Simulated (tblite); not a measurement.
Run report: C$_{3}$H$_{10}$Cl$_{2}$Si$_{2}$, geometry relaxation (part 1 of 2)

The run: geometry relaxation of C$_{3}$H$_{10}$Cl$_{2}$Si$_{2}$, SMILES [SiH3]CC[SiH2]C(Cl)Cl. Method and program: GFN2-xTB geometry optimisation, gas phase (tblite 0.8.0).

It belongs to a series of runs on one base structure; here: H on C replaced by Cl.

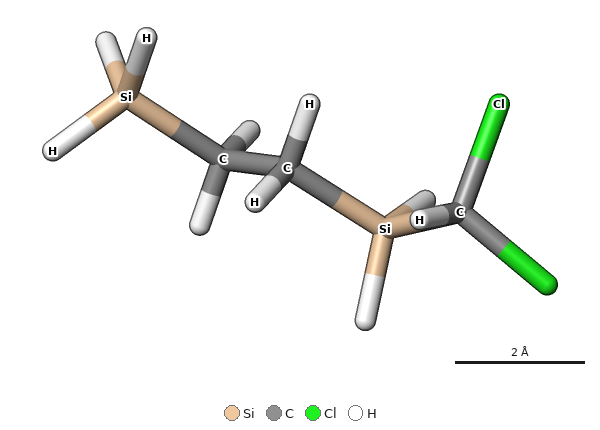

Fig. 1: The starting structure (stick view, seen at a tilt). Bond lengths as drawn: C–C 1.52 Å, C–Cl 1.77 to 1.79 Å, C–H 1.10 to 1.12 Å, C–Si 1.85 to 1.90 Å and H–Si 1.44 to 1.49 Å.

### Input file
```
{"job": {"kind": "relax", "xc": "GFN2-xTB", "basis": "xTB"}, "charge": 0, "multiplicity": 1}
Si    -2.826200    -0.050400     0.782100
C     -1.431300     0.107200    -0.453900
C     -0.080800    -0.175600     0.193200
Si     1.349800    -0.033000    -0.978600
C      2.874800    -0.126100     0.144000
Cl     4.346600    -0.393700    -0.796900
Cl     3.024200     1.378400     1.097000
H     -3.546700    -1.311700     0.668100
H     -3.737100     1.076900     0.449300
H     -2.366100     0.189200     2.146100
H     -1.489200     1.095600    -0.943700
H     -1.592900    -0.680300    -1.211700
H      0.137400     0.501000     1.054300
H     -0.103900    -1.216700     0.573400
H      1.386600    -1.178400    -1.871800
H      1.374600     1.199600    -1.732100
H      2.673300    -0.953400     0.871200
```

The first line tells a small driver script what to run in tblite; the rest is the geometry in Å.

Hardware: 1 CPU thread, shared host.

Run as:
```bash
OMP_NUM_THREADS=1 python <driver script> task.json out
```

### Log
```
step      E/eV     max force
  0    -654.55285    1.333
  1    -654.63063    0.698
  2    -654.68321    0.573
  3    -654.71962    0.597
  4    -654.74896    0.408
  5    -654.75715    0.221
  6    -654.76383    0.178
  7    -654.77000    0.263
  8    -654.77612    0.252
  9    -654.78146    0.166
 10    -654.78566    0.136
 11    -654.78854    0.153
 12    -654.79072    0.133
 13    -654.79233    0.088
 14    -654.79375    0.089
 15    -654.79541    0.114
 16    -654.79719    0.128
 17    -654.79875    0.090
 18    -654.79988    0.073
 19    -654.80066    0.067
 20    -654.80131    0.070
 21    -654.80195    0.061
 22    -654.80254    0.063
 23    -654.80307    0.060
 24    -654.80356    0.066
 25    -654.80407    0.051
 26    -654.80468    0.063
 27    -654.80540    0.073
 28    -654.80615    0.082
 29    -654.80689    0.072
 30    -654.80775    0.090
 31    -654.80897    0.103
 32    -654.81047    0.110
 33    -654.81175    0.089
 34    -654.81259    0.065
 35    -654.81333    0.066
 36    -654.81444    0.094
 37    -654.81621    0.131
 38    -654.81838    0.125
 39    -654.82014    0.105
 40    -654.82135    0.097
 41    -654.82245    0.126
 42    -654.82366    0.130
 43    -654.82482    0.097
 44    -654.82567    0.077
 45    -654.82635    0.073
 46    -654.82712    0.127
 47    -654.82810    0.110
 48    -654.82954    0.074
 49    -654.83028    0.095
 50    -654.83120    0.099
 51    -654.83207    0.077
 52    -654.83289    0.057
 53    -654.83357    0.061
 54    -654.83429    0.072
 55    -654.83512    0.082
 56    -654.83588    0.057
 57    -654.83644    0.057
 58    -654.83687    0.058
 59    -654.83733    0.050
 60    -654.83789    0.041
 61    -654.83825    0.037
 62    -654.83867    0.035
 63    -654.83902    0.042
 64    -654.83936    0.043
 65    -654.83966    0.047
 66    -654.83992    0.047
 67    -654.84016    0.043
 68    -654.84038    0.033
 69    -654.84057    0.029
 70    -654.84076    0.033
 71    -654.84100    0.041
 72    -654.84133    0.051
 73    -654.84179    0.054
 74    -654.84234    0.063
 75    -654.84295    0.059
 76    -654.84363    0.064
 77    -654.84442    0.062
 78    -654.84497    0.089
 79    -654.84579    0.093
 80    -654.84630    0.054
 81    -654.84688    0.037
 82    -654.84718    0.042
 83    -654.84774    0.072
 84    -654.84831    0.079
 85    -654.84907    0.058
 86    -654.84965    0.037
 87    -654.85001    0.034
 88    -654.85021    0.030
 89    -654.85038    0.028
 90    -654.85060    0.029
 91    -654.85091    0.032
 92    -654.85120    0.033
 93    -654.85141    0.027
 94    -654.85151    0.025
 95    -654.85160    0.022
 96    -654.85169    0.020
 97    -654.85186    0.015
 98    -654.85191    0.014
 99    -654.85196    0.016
100    -654.85199    0.016
101    -654.85205    0.015
102    -654.85212    0.018
103    -654.85221    0.019
104    -654.85227    0.016
105    -654.85233    0.018
106    -654.85240    0.024
107    -654.85251    0.029
108    -654.85267    0.038
109    -654.85286    0.039
110    -654.85304    0.029
111    -654.85320    0.035
112    -654.85338    0.038
113    -654.85364    0.054
114    -654.85394    0.060
115    -654.85420    0.043
116    -654.85436    0.030
117    -654.85448    0.026
118    -654.85457    0.034
119    -654.85467    0.033
120    -654.85477    0.026
121    -654.85494    0.033
122    -654.85509    0.046
123    -654.85529    0.047
124    -654.85542    0.029
125    -654.85549    0.022
126    -654.85555    0.022
127    -654.85561    0.033
128    -654.85568    0.032
129    -654.85573    0.019
130    -654.85577    0.014
131    -654.85581    0.021
132    -654.85585    0.027
133    -654.85589    0.023
134    -654.85591    0.015
135    -654.85593    0.011
136    -654.85595    0.017
137    -654.85598    0.022
138    -654.85600    0.017
139    -654.85602    0.012
140    -654.85603    0.012
141    -654.85604    0.012
142    -654.85605    0.010
143    -654.85606    0.007
```

### Trajectory as extended XYZ (Å, eV, eV/Å), 28 of the 144 frames kept, from step=0 to step=143
```
17
Properties=species:S:1:pos:R:3:forces:R:3 step=0 energy=-654.55285
Si   -2.8262   -0.0504    0.7821   -1.0250   0.7680   0.3710
C    -1.4313    0.1072   -0.4539    0.0920  -0.2930  -0.4300
C    -0.0808   -0.1756    0.1932   -0.1190   0.0240   0.8310
Si    1.3498   -0.0330   -0.9786    0.1580   0.1080  -0.8610
C     2.8748   -0.1261    0.1440   -0.1930  -0.3960   0.6360
Cl    4.3466   -0.3937   -0.7969   -0.0460  -0.1260   0.2650
Cl    3.0242    1.3784    1.0970    0.0360  -0.2180  -0.0720
H    -3.5467   -1.3117    0.6681    0.0400  -0.1260   0.0370
H    -3.7371    1.0769    0.4493    0.0250  -0.3220   0.1240
H    -2.3661    0.1892    2.1461    0.0740  -0.1220   0.0790
H    -1.4892    1.0956   -0.9437    0.3440  -0.5620   0.1240
H    -1.5929   -0.6803   -1.2117    0.1710   0.5690  -0.0440
H     0.1374    0.5010    1.0543   -0.4950  -0.4670  -0.4130
H    -0.1039   -1.2167    0.5734   -0.0340   0.5220   0.0880
H     1.3866   -1.1784   -1.8718    0.0940  -0.2100  -0.1890
H     1.3746    1.1996   -1.7321    0.0580   0.3030  -0.1350
H     2.6733   -0.9534    0.8712    0.8210   0.5480  -0.4120
17
Properties=species:S:1:pos:R:3:forces:R:3 step=5 energy=-654.75715
Si   -2.8860   -0.0107    0.8049    0.0930  -0.0090  -0.0960
C    -1.4459    0.0821   -0.4391    0.0000   0.0170  -0.1470
C    -0.0858   -0.1779    0.1949   -0.0590  -0.0640   0.0720
Si    1.3455   -0.0282   -1.0330   -0.0490  -0.0160   0.0710
C     2.8584   -0.1273    0.1500    0.0970  -0.1090  -0.0430
Cl    4.3471   -0.4135   -0.7632    0.1210  -0.0200  -0.0600
Cl    3.0262    1.3604    1.0955   -0.0370   0.0930   0.0180
H    -3.5397   -1.3148    0.6783   -0.0220   0.0230   0.0660
H    -3.7825    1.0825    0.4560   -0.2100   0.0450   0.0540
H    -2.3602    0.1741    2.1586   -0.0440  -0.0200   0.0070
H    -1.4397    1.0503   -0.9356    0.0260   0.1400   0.0590
H    -1.5781   -0.6407   -1.2432   -0.1050  -0.0770  -0.0250
H     0.0775    0.4833    1.0478   -0.0670   0.0990  -0.0450
H    -0.1050   -1.1882    0.6050    0.0780  -0.1010   0.0700
H     1.4020   -1.2067   -1.9038    0.0520   0.0850  -0.0450
H     1.3863    1.2435   -1.7535    0.0440  -0.0660   0.0180
H     2.7730   -0.9395    0.8706    0.0810  -0.0200   0.0250
17
Properties=species:S:1:pos:R:3:forces:R:3 step=11 energy=-654.78854
Si   -2.8993    0.0103    0.7876    0.0720  -0.1350   0.0090
C    -1.4513    0.0792   -0.4586   -0.0540   0.0060   0.0960
C    -0.0996   -0.1954    0.2015    0.0170   0.0360  -0.1010
Si    1.3494   -0.0387   -1.0137    0.0410  -0.0370   0.0410
C     2.8893   -0.1438    0.1445    0.0070  -0.0040  -0.0360
Cl    4.3817   -0.4184   -0.7714    0.0080   0.0530  -0.0180
Cl    3.0145    1.3626    1.0798    0.0300   0.0140  -0.0390
H    -3.5438   -1.3022    0.7029   -0.0260   0.0060  -0.0110
H    -3.8491    1.0749    0.4841   -0.0720   0.0320  -0.0060
H    -2.3776    0.1665    2.1486   -0.0120   0.0550  -0.0280
H    -1.4155    1.0681   -0.9199   -0.0070  -0.0730  -0.0360
H    -1.6074   -0.6406   -1.2646    0.0000   0.0890   0.0080
H     0.0359    0.5037    1.0283    0.0210  -0.0020   0.0270
H    -0.0910   -1.1987    0.6366   -0.0880   0.0450   0.0050
H     1.4228   -1.1809   -1.9278    0.0150   0.0000  -0.0130
H     1.4041    1.2268   -1.7455    0.0190  -0.0260   0.0700
H     2.8298   -0.9447    0.8776    0.0300  -0.0580   0.0300
17
Properties=species:S:1:pos:R:3:forces:R:3 step=16 energy=-654.79719
Si   -2.9055    0.0015    0.7849   -0.0980   0.0760   0.0300
C    -1.4574    0.0830   -0.4547   -0.0060   0.0300  -0.0600
C    -0.1035   -0.1926    0.1970   -0.0250  -0.0140   0.0640
Si    1.3598   -0.0553   -1.0009   -0.0110  -0.0140  -0.0220
C     2.9070   -0.1576    0.1441   -0.0040   0.0260   0.0410
Cl    4.3964   -0.4017   -0.7830   -0.0110   0.0040  -0.0160
Cl    3.0207    1.3662    1.0607    0.0100  -0.0620  -0.0170
H    -3.5575   -1.3066    0.7063    0.0080  -0.0170  -0.0120
H    -3.8785    1.0627    0.4952    0.0580  -0.0850  -0.0090
H    -2.3847    0.1839    2.1417    0.0020   0.0200   0.0000
H    -1.4167    1.0641   -0.9246   -0.0420   0.0980   0.0050
H    -1.6196   -0.6212   -1.2702    0.0150  -0.0650  -0.0120
H     0.0331    0.5087    1.0233    0.0310   0.0100  -0.0050
H    -0.1145   -1.1885    0.6455   -0.0210  -0.0300   0.0060
H     1.4354   -1.1750   -1.9399    0.0070  -0.0480   0.0010
H     1.4179    1.2151   -1.7182    0.0210   0.0380   0.0280
H     2.8607   -0.9579    0.8829    0.0640   0.0340  -0.0200
17
Properties=species:S:1:pos:R:3:forces:R:3 step=21 energy=-654.80195
Si   -2.9148    0.0003    0.7861    0.0380   0.0010  -0.0310
C    -1.4655    0.0923   -0.4592    0.0270  -0.0100   0.0180
C    -0.1124   -0.1924    0.1991    0.0060   0.0030  -0.0130
Si    1.3605   -0.0687   -0.9961   -0.0200   0.0030   0.0090
C     2.9155   -0.1621    0.1444    0.0150  -0.0300  -0.0320
Cl    4.4013   -0.3907   -0.7968   -0.0140  -0.0060  -0.0460
Cl    3.0277    1.3593    1.0509   -0.0040   0.0380   0.0480
H    -3.5613   -1.3115    0.7053    0.0310  -0.0090   0.0060
H    -3.8928    1.0456    0.4940   -0.0350   0.0210  -0.0370
H    -2.3889    0.2004    2.1379   -0.0040  -0.0010   0.0080
H    -1.4290    1.0791   -0.9244   -0.0140  -0.0300   0.0280
H    -1.6212   -0.6194   -1.2723    0.0000   0.0360   0.0140
H     0.0387    0.5129    1.0206   -0.0200  -0.0150  -0.0160
H    -0.1368   -1.1875    0.6519   -0.0090   0.0220  -0.0140
H     1.4442   -1.1840   -1.9435   -0.0070  -0.0020   0.0410
H     1.4318    1.2159   -1.6919    0.0020  -0.0140   0.0170
H     2.8959   -0.9608    0.8840    0.0090  -0.0060  -0.0010
17
Properties=species:S:1:pos:R:3:forces:R:3 step=26 energy=-654.80468
Si   -2.9173    0.0043    0.7815   -0.0150  -0.0310   0.0240
C    -1.4662    0.0966   -0.4576   -0.0430   0.0130  -0.0020
C    -0.1161   -0.1920    0.1987   -0.0110   0.0050   0.0110
Si    1.3603   -0.0760   -0.9878    0.0390   0.0060   0.0250
C     2.9259   -0.1671    0.1399   -0.0120   0.0370   0.0340
Cl    4.3962   -0.3849   -0.8255   -0.0180   0.0260  -0.0160
Cl    3.0309    1.3568    1.0571    0.0200  -0.0510  -0.0310
H    -3.5471   -1.3165    0.7073    0.0240  -0.0030   0.0080
H    -3.9097    1.0353    0.4771    0.0020  -0.0040  -0.0240
H    -2.3950    0.2111    2.1348   -0.0170   0.0140  -0.0100
H    -1.4403    1.0854   -0.9147    0.0480   0.0250  -0.0190
H    -1.6223   -0.6096   -1.2730   -0.0120   0.0020  -0.0320
H     0.0354    0.5136    1.0169   -0.0020   0.0220   0.0500
H    -0.1529   -1.1841    0.6528    0.0250  -0.0310   0.0150
H     1.4456   -1.1939   -1.9293   -0.0130  -0.0140   0.0080
H     1.4412    1.2134   -1.6696   -0.0100   0.0070  -0.0270
H     2.9245   -0.9637    0.8814   -0.0030  -0.0220  -0.0130
17
Properties=species:S:1:pos:R:3:forces:R:3 step=32 energy=-654.81047
Si   -2.9275    0.0028    0.7739   -0.0410   0.0770  -0.0340
C    -1.4743    0.1143   -0.4574    0.1090   0.0010  -0.0150
C    -0.1304   -0.1874    0.2118    0.0440  -0.0120   0.0470
Si    1.3605   -0.0824   -0.9589   -0.0700   0.0050  -0.0460
C     2.9391   -0.1730    0.1419    0.0190  -0.0600  -0.0390
Cl    4.3681   -0.3507   -0.8975    0.0070   0.0070   0.0200
Cl    3.0591    1.3332    1.0671    0.0250   0.0430   0.0570
H    -3.5001   -1.3417    0.7194   -0.0240  -0.0350   0.0080
H    -3.9385    1.0055    0.4208    0.0270  -0.0740   0.0270
H    -2.4229    0.2472    2.1271   -0.0260   0.0330  -0.0050
H    -1.4275    1.1085   -0.9031   -0.0090   0.0070   0.0210
H    -1.6301   -0.5772   -1.2874    0.0280   0.0080   0.0230
H     0.0186    0.5149    1.0372   -0.0320  -0.0380  -0.0210
H    -0.1656   -1.1844    0.6602   -0.0360   0.0340   0.0000
H     1.4355   -1.2190   -1.8816   -0.0110   0.0290   0.0020
H     1.4506    1.2049   -1.6475   -0.0140  -0.0350  -0.0230
H     2.9783   -0.9868    0.8642    0.0020   0.0080  -0.0230
17
Properties=species:S:1:pos:R:3:forces:R:3 step=37 energy=-654.81621
Si   -2.9365    0.0043    0.7553    0.0800  -0.1030   0.0100
C    -1.4627    0.1358   -0.4547   -0.1070   0.0000   0.0380
C    -0.1351   -0.1857    0.2340   -0.0590   0.0150  -0.0330
Si    1.3517   -0.0897   -0.9360    0.0640  -0.0130   0.0600
C     2.9565   -0.1838    0.1311    0.0020   0.0810   0.0220
Cl    4.3452   -0.3116   -0.9620    0.0460  -0.0120  -0.0030
Cl    3.0987    1.3087    1.0915   -0.0160  -0.0600  -0.0140
H    -3.4576   -1.3677    0.7354    0.0180   0.0540  -0.0060
H    -3.9732    0.9529    0.3698   -0.0950   0.0400  -0.0390
H    -2.4675    0.3030    2.1105   -0.0120   0.0310  -0.0060
H    -1.4122    1.1382   -0.8825    0.0190  -0.0200   0.0270
H    -1.6197   -0.5422   -1.2947    0.0650   0.0020  -0.0080
H    -0.0059    0.5103    1.0629    0.0650   0.0230   0.0530
H    -0.1956   -1.1822    0.6752    0.0030  -0.0270   0.0170
H     1.4186   -1.2372   -1.8408   -0.0210  -0.0180  -0.0540
H     1.4523    1.1854   -1.6398   -0.0300   0.0140  -0.0400
H     3.0359   -1.0098    0.8350   -0.0220  -0.0080  -0.0230
17
Properties=species:S:1:pos:R:3:forces:R:3 step=42 energy=-654.82366
Si   -2.9459   -0.0009    0.7340   -0.1010   0.0820   0.0010
C    -1.4575    0.1616   -0.4428    0.0620  -0.0060  -0.0010
C    -0.1469   -0.1803    0.2678    0.0680  -0.0100   0.0340
Si    1.3480   -0.0993   -0.9002   -0.0380   0.0000  -0.0510
C     2.9822   -0.1826    0.1184   -0.0100  -0.0580  -0.0420
Cl    4.3287   -0.2631   -1.0376    0.0190   0.0080   0.0350
Cl    3.1486    1.2629    1.1300   -0.0140   0.0260   0.0080
H    -3.3974   -1.3920    0.7551    0.0050  -0.0360   0.0030
H    -4.0314    0.8770    0.2934    0.0010  -0.0350  -0.0270
H    -2.5341    0.3902    2.0836    0.0090   0.0100   0.0070
H    -1.3868    1.1726   -0.8435   -0.0320   0.0180   0.0110
H    -1.5782   -0.4964   -1.3043   -0.0220   0.0070  -0.0020
H    -0.0163    0.5026    1.1104    0.0390  -0.0070  -0.0240
H    -0.2315   -1.1820    0.6970    0.0420   0.0070   0.0000
H     1.3839   -1.2576   -1.8010    0.0030   0.0250   0.0160
H     1.4350    1.1548   -1.6508   -0.0290  -0.0220   0.0380
H     3.0923   -1.0389    0.7804   -0.0020  -0.0100  -0.0050
17
Properties=species:S:1:pos:R:3:forces:R:3 step=48 energy=-654.82954
Si   -2.9634    0.0067    0.7216    0.0270  -0.0130   0.0050
C    -1.4449    0.1755   -0.4234   -0.0420   0.0020   0.0080
C    -0.1356   -0.1803    0.2896   -0.0600   0.0230  -0.0170
Si    1.3428   -0.1060   -0.8954   -0.0200   0.0000  -0.0030
C     2.9888   -0.1925    0.1007    0.0500  -0.0140   0.0150
Cl    4.3367   -0.2359   -1.0533    0.0120  -0.0100  -0.0190
Cl    3.1593    1.2337    1.1429   -0.0480   0.0170   0.0070
H    -3.3618   -1.4038    0.7679    0.0050   0.0280   0.0140
H    -4.0751    0.8272    0.2317    0.0580  -0.0460  -0.0080
H    -2.5720    0.4451    2.0646   -0.0390   0.0100  -0.0210
H    -1.3837    1.1939   -0.8109    0.0520  -0.0160   0.0390
H    -1.5605   -0.4670   -1.2984   -0.0110   0.0040   0.0280
H     0.0074    0.4995    1.1319    0.0060  -0.0070  -0.0120
H    -0.2244   -1.1840    0.7138    0.0120   0.0330  -0.0020
H     1.3640   -1.2653   -1.7884    0.0120  -0.0370  -0.0390
H     1.4042    1.1422   -1.6499    0.0040   0.0490  -0.0010
H     3.1111   -1.0602    0.7452   -0.0190  -0.0230   0.0050
17
Properties=species:S:1:pos:R:3:forces:R:3 step=53 energy=-654.83357
Si   -2.9712    0.0067    0.7106    0.0230  -0.0200   0.0370
C    -1.4385    0.1938   -0.4027    0.0150  -0.0060  -0.0120
C    -0.1326   -0.1761    0.3062    0.0290  -0.0070  -0.0100
Si    1.3386   -0.1137   -0.8929    0.0170  -0.0050   0.0080
C     3.0019   -0.2065    0.0856   -0.0490   0.0140  -0.0170
Cl    4.3409   -0.2085   -1.0812   -0.0200  -0.0150   0.0230
Cl    3.1570    1.2041    1.1555   -0.0280  -0.0370  -0.0190
H    -3.3219   -1.4123    0.7892    0.0030  -0.0230   0.0290
H    -4.0986    0.7597    0.1635    0.0040   0.0100  -0.0300
H    -2.6276    0.5076    2.0405   -0.0290   0.0210   0.0490
H    -1.3641    1.2181   -0.7683    0.0090   0.0060  -0.0060
H    -1.5537   -0.4350   -1.2859    0.0060   0.0040  -0.0390
H     0.0224    0.4983    1.1499    0.0000   0.0260  -0.0090
H    -0.2220   -1.1780    0.7314   -0.0200  -0.0130  -0.0050
H     1.3485   -1.2836   -1.7798    0.0080   0.0450  -0.0020
H     1.3806    1.1425   -1.6425    0.0280  -0.0300   0.0210
H     3.1334   -1.0884    0.7111    0.0040   0.0310  -0.0170
17
Properties=species:S:1:pos:R:3:forces:R:3 step=58 energy=-654.83687
Si   -2.9682    0.0027    0.7148   -0.0460   0.0310  -0.0180
C    -1.4299    0.2045   -0.3910   -0.0020   0.0040   0.0030
C    -0.1259   -0.1750    0.3147   -0.0100  -0.0180   0.0160
Si    1.3361   -0.1205   -0.8917   -0.0190   0.0030  -0.0240
C     2.9995   -0.2162    0.0707    0.0210  -0.0270   0.0200
Cl    4.3388   -0.1966   -1.0935    0.0040   0.0110  -0.0140
Cl    3.1355    1.1763    1.1590    0.0040   0.0440   0.0250
H    -3.2909   -1.4236    0.8204    0.0340   0.0210   0.0410
H    -4.0998    0.7072    0.1042    0.0430  -0.0190   0.0200
H    -2.6836    0.5595    2.0400   -0.0140  -0.0190  -0.0260
H    -1.3446    1.2349   -0.7374   -0.0470  -0.0040  -0.0200
H    -1.5489   -0.4089   -1.2863    0.0240   0.0230   0.0070
H     0.0353    0.5055    1.1534    0.0000  -0.0210  -0.0110
H    -0.2236   -1.1750    0.7415    0.0020  -0.0110   0.0150
H     1.3426   -1.2833   -1.7827   -0.0060   0.0010  -0.0380
H     1.3764    1.1398   -1.6293    0.0270   0.0140  -0.0190
H     3.1441   -1.1026    0.6834   -0.0150  -0.0330   0.0230
17
Properties=species:S:1:pos:R:3:forces:R:3 step=64 energy=-654.83936
Si   -2.9685    0.0034    0.7166    0.0140  -0.0070  -0.0090
C    -1.4258    0.2089   -0.3831   -0.0060  -0.0070  -0.0050
C    -0.1204   -0.1794    0.3162   -0.0160   0.0220  -0.0040
Si    1.3344   -0.1227   -0.9016   -0.0020  -0.0010   0.0210
C     2.9952   -0.2254    0.0686    0.0100  -0.0030   0.0040
Cl    4.3415   -0.1922   -1.0898   -0.0290   0.0010   0.0320
Cl    3.1156    1.1684    1.1629    0.0150  -0.0260  -0.0090
H    -3.2640   -1.4248    0.8581    0.0180   0.0060   0.0180
H    -4.0940    0.6815    0.0735   -0.0150  -0.0040   0.0050
H    -2.7195    0.5837    2.0382    0.0110   0.0040  -0.0250
H    -1.3477    1.2424   -0.7244    0.0010  -0.0150   0.0140
H    -1.5385   -0.3940   -1.2857   -0.0260  -0.0100   0.0040
H     0.0477    0.5028    1.1512    0.0150  -0.0010   0.0140
H    -0.2200   -1.1768    0.7513    0.0010   0.0120  -0.0380
H     1.3372   -1.2734   -1.8085   -0.0070  -0.0010  -0.0180
H     1.3838    1.1426   -1.6314    0.0130   0.0070  -0.0060
H     3.1358   -1.1162    0.6780    0.0030   0.0210   0.0030
```

Cost: the GFN2-xTB geometry optimisation behind this (17 atoms in its input) took 1.2 s (wall time) on one thread of Arm Neoverse V2, with a peak memory of 0.18 GiB. The machine was shared, so the time is rough.
